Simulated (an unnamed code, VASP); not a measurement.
## Cross-check of MoS2 between VASP and the unnamed code

Wanted: the spread between two codes on one cell, functional and k mesh. The structure shown is the end of the VASP relaxation below.

Calculated with the unnamed code; plane waves, with VASP 6.6.1 beside it; single point at PBE and band structure at PBE.

**1. The structure**

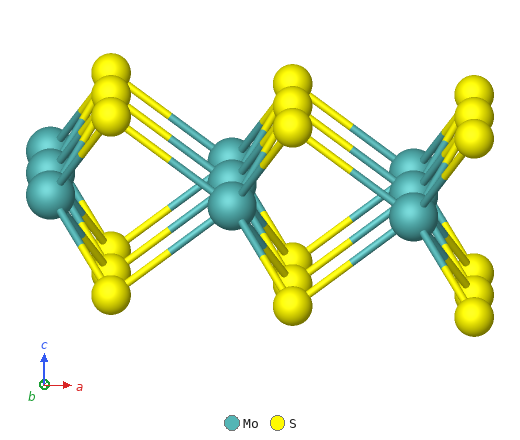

The cell as given, nearly edge on (molybdenum teal, sulfur yellow). 3×3×1 cells are drawn.

The cell holds 3 atoms: 1 Mo and 2 S. Cell: a = 3.468 Å, b = 3.468 Å, c = 11.000 Å, α = 90.0°, β = 90.0°, γ = 120.0°. Vacuum lies along c.

**2. VASP: relaxation, PBE**

This run makes the geometry at which the two programs are then compared.

Lines of VASP's logs that name or quote its potential files are left out.

The input, INCAR:

```
SYSTEM = MoS2
PREC = Accurate
ENCUT = 400
EDIFF = 1E-06
NELM = 100
ISMEAR = 0
SIGMA = 0.05
LREAL = .FALSE.
ALGO = Normal
GGA = PE
NBANDS = 19
LASPH = .TRUE.
LWAVE = .FALSE.
LCHARG = .FALSE.
KPAR = 4
IBRION = 2
NSW = 60
ISIF = 2
EDIFFG = -0.01
```

The input, POSCAR:

```
MoS2
1.0
    3.4681845800      0.0000000000      0.0000000000
   -1.7340922900      3.0035359513      0.0000000000
    0.0000000000      0.0000000000     11.0000000000
Mo S
1 2
Direct
    0.3333333333      0.6666666667      0.5000000000
    0.6666666667      0.3333333333      0.6539208618
    0.6666666667      0.3333333333      0.3460791382
```

The input, KPOINTS:

```
Automatic mesh
0
Gamma
7 7 1
0 0 0
```

The projector-augmented-wave data sets are Mo_sv and S (PBE family, release 64).

Started as:

```
> mpirun -np 8 vasp_std
```

Numbers of over 12 decimals in the logs are rounded to 6 here.

The log of the run:

```text
[banner, memory and clock lines left out]
running    8 mpi-ranks, on    1 nodes
 distrk:  each k-point on    2 cores,    4 groups
 distr:  one band on    1 cores,    2 groups

 POSCAR found type information on POSCAR MoS
 POSCAR found :  2 types and       3 ions
|                                                                             |
|           W    W    AA    RRRRR   N    N  II  N    N   GGGG   !!!           |
|           W    W   A  A   R    R  NN   N  II  NN   N  G    G  !!!           |
|           W    W  A    A  R    R  N N  N  II  N N  N  G       !!!           |
|           W WW W  AAAAAA  RRRRR   N  N N  II  N  N N  G  GGG   !            |
|           WW  WW  A    A  R   R   N   NN  II  N   NN  G    G                |
|           W    W  A    A  R    R  N    N  II  N    N   GGGG   !!!           |
|                                                                             |
|     For optimal performance we recommend to set                             |
|       NCORE = 2 up to number-of-cores-per-socket                            |
|     NCORE specifies how many cores store one orbital (NPAR=cpu/NCORE).      |
|     This setting can greatly improve the performance of VASP for DFT.       |
|     The default, NCORE=1 might be grossly inefficient on modern             |
|     multi-core architectures or massively parallel machines. Do your        |
|     Unfortunately you need to use the default for GW and RPA                |
|     calculations (for HF NCORE is supported but not extensively tested      |
|     yet).                                                                   |
|                                                                             |

 LDA part: xc-table for (Slater+PW92), standard interpolation
|                                                                             |
|           W    W    AA    RRRRR   N    N  II  N    N   GGGG   !!!           |
|           W    W   A  A   R    R  NN   N  II  NN   N  G    G  !!!           |
|           W    W  A    A  R    R  N N  N  II  N N  N  G       !!!           |
|           W WW W  AAAAAA  RRRRR   N  N N  II  N  N N  G  GGG   !            |
|           WW  WW  A    A  R   R   N   NN  II  N   NN  G    G                |
|           W    W  A    A  R    R  N    N  II  N    N   GGGG   !!!           |
|                                                                             |
|     The number of bands has been changed from the values supplied in        |
|     The orbitals not found in the WAVECAR file will be initialized with     |
|     random numbers, which is usually adequate. For correlated               |
|     calculations, however, you should redo the groundstate calculation.     |
|     I found NBANDS = 19. Now, NBANDS = 20.                                  |
|                                                                             |

 POSCAR, INCAR and KPOINTS ok, starting setup
 FFT: planning ... GRIDC
 FFT: planning ... GRID_SOFT
 FFT: planning ... GRID
 WAVECAR not read
 entering main loop
       N       E                     dE             d eps       ncg     rms          rms(c)
DAV:   1     0.126120894724E+03    0.12612E+03   -0.12800E+04   400   0.907E+02
DAV:   2    -0.163432755750E+02   -0.14246E+03   -0.13966E+03   436   0.234E+02
DAV:   3    -0.227644913376E+02   -0.64212E+01   -0.63558E+01   396   0.444E+01
DAV:   4    -0.228789281106E+02   -0.11444E+00   -0.11435E+00   420   0.625E+00
DAV:   5    -0.228816041927E+02   -0.26761E-02   -0.26760E-02   412   0.871E-01    0.142E+01
DAV:   6    -0.220702051186E+02    0.81140E+00   -0.27363E+01   336   0.243E+01    0.101E+01
DAV:   7    -0.207654276703E+02    0.13048E+01   -0.14026E+01   352   0.169E+01    0.407E+00
DAV:   8    -0.206236746718E+02    0.14175E+00   -0.98487E-01   368   0.512E+00    0.157E+00
DAV:   9    -0.206225574098E+02    0.11173E-02   -0.56186E-02   392   0.133E+00    0.718E-01
DAV:  10    -0.206161814426E+02    0.63760E-02   -0.39648E-02   376   0.103E+00    0.220E-01
DAV:  11    -0.206152229327E+02    0.95851E-03   -0.21011E-03   384   0.265E-01    0.693E-02
DAV:  12    -0.206150912661E+02    0.13167E-03   -0.23238E-04   392   0.785E-02    0.284E-02
DAV:  13    -0.206150979403E+02   -0.66742E-05   -0.45116E-04   380   0.923E-02    0.500E-02
DAV:  14    -0.206152204473E+02   -0.12251E-03   -0.40303E-05   352   0.384E-02    0.178E-02
DAV:  15    -0.206152420957E+02   -0.21648E-04   -0.17037E-05   340   0.264E-02    0.649E-03
DAV:  16    -0.206152488209E+02   -0.67252E-05   -0.19179E-06   368   0.711E-03    0.574E-03
[...]
DAV:   5    -0.212474583493E+02    0.84422E-03   -0.50986E-03   352   0.368E-01    0.868E-02
DAV:   6    -0.212473723008E+02    0.86048E-04   -0.20023E-04   416   0.848E-02    0.599E-02
DAV:   7    -0.212473533970E+02    0.18904E-04   -0.46169E-05   376   0.301E-02    0.318E-02
DAV:   8    -0.212473446780E+02    0.87190E-05   -0.57149E-05   336   0.347E-02    0.124E-02
DAV:   9    -0.212473568088E+02   -0.12131E-04   -0.79253E-06   360   0.150E-02    0.750E-03
DAV:  10    -0.212473737765E+02   -0.16968E-04   -0.30062E-06   332   0.739E-03    0.789E-03
DAV:  11    -0.212474177250E+02   -0.43948E-04   -0.10184E-05   364   0.106E-02    0.425E-03
DAV:  12    -0.212474212658E+02   -0.35408E-05   -0.18774E-06   372   0.618E-03    0.236E-03
DAV:  13    -0.212474226516E+02   -0.13858E-05   -0.36162E-07   280   0.247E-03    0.155E-03
DAV:  14    -0.212474227607E+02   -0.10912E-06   -0.47713E-08   244   0.116E-03
   3 F= -.21247423E+02 E0= -.21247423E+02  d E =-.632172E+00
[... from here on, the cycles between the ionic steps are left out ...]
   4 F= -.21247354E+02 E0= -.21247354E+02  d E =-.632103E+00
   5 F= -.21247357E+02 E0= -.21247357E+02  d E =-.341331E-05
   6 F= -.21247367E+02 E0= -.21247367E+02  d E =-.133606E-04
   7 F= -.21247367E+02 E0= -.21247367E+02  d E =-.140235E-06
   8 F= -.21247368E+02 E0= -.21247368E+02  d E =-.442344E-06
   9 F= -.21247368E+02 E0= -.21247368E+02  d E =-.995053E-06
  10 F= -.21247369E+02 E0= -.21247369E+02  d E =-.209122E-05
  11 F= -.21247371E+02 E0= -.21247371E+02  d E =-.426061E-05
  12 F= -.21247376E+02 E0= -.21247376E+02  d E =-.852483E-05
  13 F= -.21247384E+02 E0= -.21247384E+02  d E =-.167580E-04
  14 F= -.21247399E+02 E0= -.21247399E+02  d E =-.321208E-04
  15 F= -.21247425E+02 E0= -.21247425E+02  d E =-.582574E-04
  16 F= -.21247459E+02 E0= -.21247459E+02  d E =-.921803E-04
  17 F= -.21247454E+02 E0= -.21247454E+02  d E =-.864972E-04
 curvature:   0.56 expect dE= 0.153E-04 dE for cont linesearch  0.153E-04
 ZBRENT: bracketing found
 ZBRENT: interpolating
 opt :   1.2237  next Energy=   -21.247468 (dE=-0.101E-03)
 bond charge predicted
       N       E                     dE             d eps       ncg     rms          rms(c)
DAV:   1    -0.212474627815E+02   -0.92758E-05   -0.20734E-03   324   0.190E-01    0.346E-02
DAV:   2    -0.212474695882E+02   -0.68067E-05   -0.97879E-05   376   0.506E-02    0.153E-02
DAV:   3    -0.212474693645E+02    0.22361E-06   -0.30605E-06   316   0.104E-02
  18 F= -.21247469E+02 E0= -.21247469E+02  d E =-.102125E-03
 curvature:  -0.32 expect dE=-0.107E-07 dE for cont linesearch -0.107E-07
 trial: gam=-0.01423 g(F)=  0.335E-07 g(S)=  0.000E+00 ort = 0.231E-05 (trialstep = 0.245E+00)
 search vector abs. value=  0.108E-09
 reached required accuracy - stopping structural energy minimisation
```

From OUTCAR (step 2):

```text
ion  position               nearest neighbor table
   1  0.333  0.667  0.500-   2 2.62   3 2.62   2 2.62   3 2.62   2 2.62   3 2.62
   2  0.667  0.333  0.654-   1 2.62   1 2.62   1 2.62
   3  0.667  0.333  0.346-   1 2.62   1 2.62   1 2.62

  LATTYP: Found a hexagonal cell.
 ALAT       =     3.4681845800
 C/A-ratio  =     3.1716881689

 Subroutine GETGRP returns: Found 12 space group operations
 (whereof 12 operations were pure point group operations)

The static configuration has the point symmetry D_3h.

 Found      8 irreducible k-points:

   k-points           NKPTS =      8   k-points in BZ     NKDIM =      8   number of bands    NBANDS=     20

   dimension x,y,z NGX =    24 NGY =   24 NGZ =   72
   dimension x,y,z NGXF=    48 NGYF=   48 NGZF=  144

   ENCUT  =  400.0 eV  29.40 Ry    5.42 a.u.   5.66  5.66 17.94*2*pi/ulx,y,z

   NELECT =      26.0000    total number of electrons

 k-points in reciprocal lattice and weights: Automatic mesh
   0.00000000  0.00000000  0.00000000       0.020
   0.14285714  0.00000000  0.00000000       0.122
   0.28571429  0.00000000  0.00000000       0.122
   0.42857143  0.00000000  0.00000000       0.122
   0.14285714  0.14285714  0.00000000       0.122
   0.28571429  0.14285714  0.00000000       0.245
   0.42857143  0.14285714  0.00000000       0.122
   0.28571429  0.28571429  0.00000000       0.122

 average (electrostatic) potential at core
       1 -81.9613       2 -91.2490       3 -91.2490

 E-fermi :   0.7934

 k-point     1 :       0.0000    0.0000    0.0000
  band No.  band energies     occupation
    ...
      9      -3.0066      2.00000
     10      -1.9144      2.00000
     11      -1.9144      2.00000
     12      -0.8974      2.00000
     13       0.6309      2.00000
     14       2.1835      0.00000
     15       2.1835      0.00000
     16       2.5926      0.00000
     17       2.5926      0.00000
     18       4.6729      0.00000
    ...

 k-point     2 :       0.1429    0.0000    0.0000
  band No.  band energies     occupation
    ...
      9      -2.7835      2.00000
     10      -2.4487      2.00000
     11      -2.2194      2.00000
     12      -0.6760      2.00000
     13       0.2585      2.00000
     14       2.0508      0.00000
     15       2.3240      0.00000
     16       2.3309      0.00000
     17       2.5810      0.00000
     18       5.4627      0.00000
    ...

 k-point     3 :       0.2857    0.0000    0.0000
  band No.  band energies     occupation
    ...
      9      -3.2554      2.00000
     10      -2.7578      2.00000
     11      -2.2321      2.00000
     12      -0.8888      2.00000
     13      -0.5037      2.00000
     14       1.8137      0.00000
     15       2.1297      0.00000
     16       2.5674      0.00000
     17       3.2859      0.00000
     18       6.3809      0.00000
    ...

  Total       -6.8760515     -6.8760515     -0.1117376      0.0000000      0.0000000      0.0000000
  in kB      -96.1439548    -96.1439548     -1.5623635      0.0000000      0.0000000      0.0000000
  external PRESSURE =     -64.6167577 kB  Pullay stress =       0.0000000 kB

  energy-cutoff  :      400.00
  volume of cell :      114.58
      direct lattice vectors                 reciprocal lattice vectors
     3.468184580  0.000000000  0.000000000     0.288335288  0.166470456  0.000000000
    -1.734092290  3.003535951  0.000000000     0.000000000  0.332940912  0.000000000
     0.000000000  0.000000000 11.000000000     0.000000000  0.000000000  0.090909091

 POSITION                                       TOTAL-FORCE (eV/Angst)
 -----------------------------------------------------------------------------------
     -0.00000      2.00236      5.50000         0.000000      0.000000      0.000000
      1.73409      1.00118      6.98259         0.000000     -0.000000     -0.000589
      1.73409      1.00118      4.01741        -0.000000     -0.000000      0.000589
 -----------------------------------------------------------------------------------
    total drift:                                0.000000     -0.000000     -0.000000

  FREE ENERGIE OF THE ION-ELECTRON SYSTEM (eV)
  ---------------------------------------------------
  free  energy   TOTEN  =       -21.2474693645 eV

  energy  without entropy=      -21.2474693336  energy(sigma->0) =      -21.24746935

 reached required accuracy - stopping structural energy minimisation

[... 3 further parts left out ...]
```

**3. The unnamed code: single point, PBE**

The unnamed code runs on its default PAW (the set named soft_2) files.

The same cell, functional, mesh and smearing now go to the unnamed code, which takes its cutoff from its data sets.

The input, input.yaml:

```yaml
crystal:
  lattice:
    - [3.46818458, 0.0, 0.0]
    - [-1.73409229, 3.00353595, 0.0]
    - [0.0, 0.0, 11.0]
  atoms:
    - { symbol: Mo, position: [0.33333333, 0.66666667, 0.5] }
    - { symbol: S, position: [0.66666667, 0.33333333, 0.63478115] }
    - { symbol: S, position: [0.66666667, 0.33333333, 0.36521885] }
hamiltonian:
  xc: pbe
  pseudopotentials: { kind: paw }
kpoints:
  mp_grid: { grid: [7, 7, 1] }
scf:
  occupations: { method: gaussian, width: 0.05 }
  n_extra_bands: 4
output:
  forces: true
  eigenvalues: true
```

Started as:

```
> dft run input.yaml --threads 2 --pin off --max-ram 4608MiB --backend cpu --events-out ev --progress --plain --runs-dir out
```

The log of the run:

```text
scf.n_extra_bands = 4 over 13 filled bands (N_el = 26.0): the run solves 17 bands
Engine: dft, aarch64-unknown-linux-gnu
Pseudopotentials: kind: paw
Pseudopotential: Mo, paw, valence charge 14, recommended cutoff 420 eV (normal), Mo.paw
Pseudopotential: S, paw, valence charge 6, recommended cutoff 420 eV (normal), S.paw
Functional definition: PBE
  parameter kappa = 0.804
  parameter beta = 0.066725
  exchange = pbe_x(kappa = kappa, mu = beta*pi^2/3)
  correlation = pbe_c(beta = beta)
Crystal: 3 atoms, lattice volume = 114.585 Å³
Basis set: ecut = 420 eV, 2239 PW (Γ), exchange–correlation on 48×48×150 points (8 copies of the dense FFT grid, shifted against one another)
Bands: 17, of which v1, the nominal top of the filled ones, is band 13 counted from 1 (12 counted from 0)
Symmetry: 12 space group operations
Space group: P-6m2 (ITA 187), of the structure as read, at distance tolerance 4.9e-5 Å
k-points: 8 of 49 (time reversal used)
Non-local potential: Mo, projectors of the file, l = 0: 3, l = 1: 2, l = 2: 2, l = 3: 1
Non-local potential: S, projectors of the file, l = 0: 2, l = 1: 2, l = 2: 2
PAW form: soft (Blöchl's): semilocal exchange-correlation on the pseudo side does not see the compensation charge
PAW one-centre angular grid: Mo, 590 points (default); XC on 64 Gauss nodes
PAW one-centre angular grid: S, 110 points (default); XC on 64 Gauss nodes
Initial density: superposition of atomic densities (neutral atoms: chi_scale 0, normalization atom), corrected by the library's trained network
Initial wavefunctions: pseudopotential atomic-orbital guess
Functional: x = pbe(κ = 0.804, μ = 0.219515), c = pbe(β = 0.066725)
SCF iter   1: F=—  HF=-6762.207694 eV  |F-HF|=—  |Δ(HF+E_count)|=         —  Δρ=3.85e-3  dr2=1.37e-2  ethr=1.77e-3  ⟨swp⟩=7.2  Hψ=836  notcnv=0
preconditioner: auto → none  [insulator: Δε(μ)=0.362 eV  Ē_g=7.243 eV  σ=0.050 eV  W_gap=1.00  n_scr=12 (ndim 8)  ℏωp=14.7 eV  f_vac=0.447  D(μ)=0.00/eV (n_scr^D=0)  ε∞_Penn≈5.1]
SCF iter   2: F=—  HF=-6762.212958 eV  |F-HF|=—  |Δ(HF+E_count)|=   5.26e-3  Δρ=2.61e-3  dr2=1.54e-2  ethr=5.27e-5  ⟨swp⟩=2.4  Hψ=311  notcnv=0
SCF iter   3: F=—  HF=-6762.214209 eV  |F-HF|=—  |Δ(HF+E_count)|=   1.25e-3  Δρ=2.58e-3  dr2=1.59e-2  ethr=5.27e-5  ⟨swp⟩=2.0  Hψ=222  notcnv=0
SCF iter   4: F=—  HF=-6762.212770 eV  |F-HF|=—  |Δ(HF+E_count)|=   1.44e-3  Δρ=9.74e-4  dr2=1.17e-3  ethr=5.27e-5  ⟨swp⟩=1.2  Hψ=138  notcnv=0
SCF iter   5: F=—  HF=-6762.213015 eV  |F-HF|=—  |Δ(HF+E_count)|=   2.46e-4  Δρ=2.19e-4  dr2=2.89e-5  ethr=4.49e-6  ⟨swp⟩=2.6  Hψ=187  notcnv=0
SCF iter   6: F=—  HF=-6762.212935 eV  |F-HF|=—  |Δ(HF+E_count)|=   8.03e-5  Δρ=3.63e-5  dr2=1.60e-6  ethr=1.11e-7  ⟨swp⟩=2.4  Hψ=221  notcnv=0
SCF iter   7: F=-6762.212935 eV  HF=-6762.212935 eV  |F-HF|=1.11e-8  |Δ(HF+E_count)|=   5.92e-7  Δρ=8.24e-6  dr2=3.10e-8  ethr=3.85e-10  ⟨swp⟩=5.6  Hψ=800  notcnv=0
SCF 1 converged in 7 iterations: F = -6762.212935 eV  dr2 = 3.10e-8
  greatest PAW one-centre occupation: 0.998 electrons in one spin orbital (limit 2), on the Mo atom at site 0 (counted from 0), in its partial waves of l = 0
SCF converged after 7 iterations
Free energy (F): -6762.212935 eV
Harris-Foulkes:  -6762.212935 eV  (|F-HF|=1.11e-8)
Internal energy: -6762.212935 eV  (E = F + TS)
E sigma→0 (E₀):  -6762.212935 eV
Entropy (-TS):   -0.000000 eV (-0.000 meV/atom)
Fermi energy:    2.374407 eV
--- Per-component energies (eV) ---
  E_band       = -377.934621
  E_kinetic    = 646.665062
  E_local      = -5804.178769  (includes V_loc(G=0)·N_el)
  E_nonlocal   = 198.963522
  E_hartree    = 2566.558158
  E_xc         = -374.584363
  E_vxc        = -399.674890  (∫ρ·V_xc dr)
  E_paw        = -4401.108106  (= ΣΔE_a)
  E_vpaw       = -152.834864  (= ΣTr[D̂ρ^β])
  E_aug_tail   = 0.000053  (compensation charges beyond the density's cutoff)
  E_ewald      = 405.471507
  E_smearing   = -0.000000  (= −TS)
  E_closure    = -0.000000  (closes the sum)
  Σ components = -6762.212935   (vs F -6762.212935, Δ=0.00e0)
--- Forces (eV/Å), atoms counted from 1 ---
  atom   1  Mo     0.00000000    -0.00000000    -0.00000000
  atom   2  S      0.00000000    -0.00000000     0.00484339
  atom   3  S     -0.00000000    -0.00000000    -0.00484339
  max |Σ_I F_I| component: 1.94e-16 eV/Å
--- Band table (eV; the first three rows and the last of 8) ---
  k-point 0: bands = [... 9 lower, -0.3343, -0.3343, 0.6903, 2.2170, 3.7639, 3.7639, 4.1733, 4.1733]
  k-point 1: bands = [... 9 lower, -0.8669, -0.6392, 0.9138, 1.8443, 3.6273, 3.9044, 3.9104, 4.1609]
  k-point 2: bands = [... 9 lower, -1.1777, -0.6533, 0.7051, 1.0794, 3.3931, 3.7082, 4.1383, 4.8651]
  k-point 7: bands = [... 9 lower, -1.5243, -0.9494, 0.2349, 1.1169, 2.5449, 4.0964, 4.7009, 5.3358]
```

It took 1.7 s on 2 threads of Arm Neoverse N1, shared host; peak memory 0.28 GiB; 3 s of CPU time.

The column dr2 measures how far the density is from self-consistency, as an energy; F and HF (Harris–Foulkes) agree once it is small.

**4. Side by side**

Known differences besides the PAW data sets themselves: the cutoff is 420 eV in the unnamed code and 400 eV in VASP. Total energies have different zeros and are not compared.

Compared:

```csv
quantity,unnamed code,VASP,difference
gap on the k mesh (eV),0.328,0.338,-0.010
```

At this near-relaxed geometry the largest component of a force difference is 5 meV/Å.

(Continued in part 2 of 2.)

[Lines on the potential files, build, host, timing and source positions are cut from VASP's logs without a mark.]

[Logs are printed without paths, hosts, clocks, repeated set-up lines and the standing remarks that a program may print on its own settings, such as how far it seeks lower states.]

[Hosts, paths, dates, database ids (printed as entryN), source tags and the programs' standing remarks are cut or masked in the printed files.]
